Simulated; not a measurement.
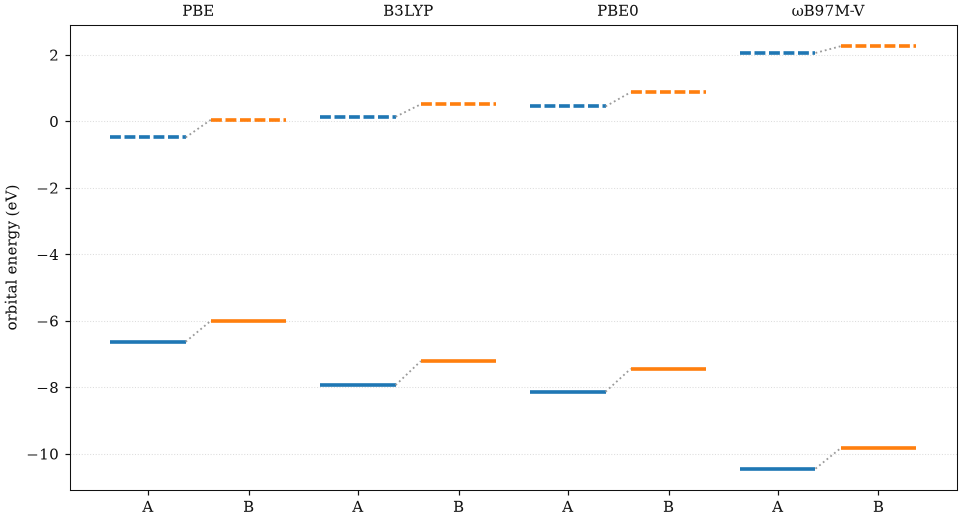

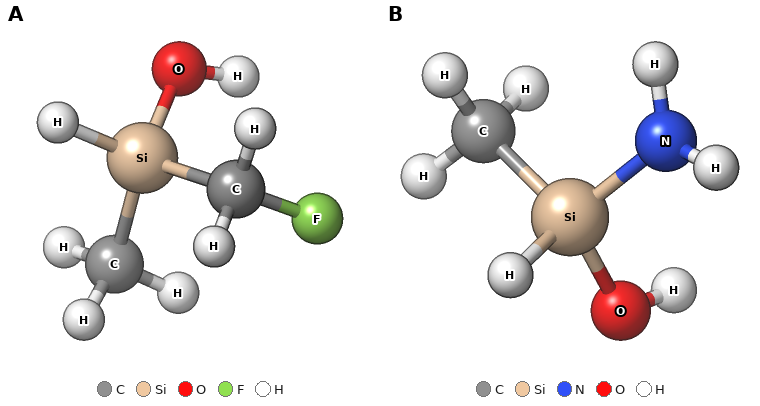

One change: A, C₂H₇FOSi (SMILES C[Si@H](O)CF), becomes B, CH₇NOSi (SMILES C[Si@H](N)O). CH₂F (bound through C) on Si is replaced by NH₂. HOMO (solid) and LUMO (dashed) computed in def2-TZVPP at PBE0-D4/def2-TZVP geometries, both minima by their frequencies, gas phase. Empty levels above zero depend strongly on the basis.

Q: What does the change do to HOMO and LUMO?

A: PBE: the HOMO rises by 0.63 eV, the LUMO rises by 0.53 eV, and the separation goes from 6.14 to 6.05 eV. B3LYP: the HOMO rises by 0.72 eV, the LUMO rises by 0.38 eV, and the separation goes from 8.07 to 7.72 eV. PBE0: the HOMO rises by 0.69 eV, the LUMO rises by 0.43 eV, and the separation goes from 8.58 to 8.32 eV. ωB97M-V: the HOMO rises by 0.62 eV, the LUMO rises by 0.20 eV, and the separation goes from 12.50 to 12.09 eV.

Q: Do the functionals agree on the effect?

A: They agree on the direction for both levels; the HOMO shift lies between 0.62 and 0.72 eV and the LUMO shift between 0.20 and 0.53 eV, while the separations themselves differ by up to 6.4 eV between functionals.

Known limits of this run: one conformer of each flexible molecule.
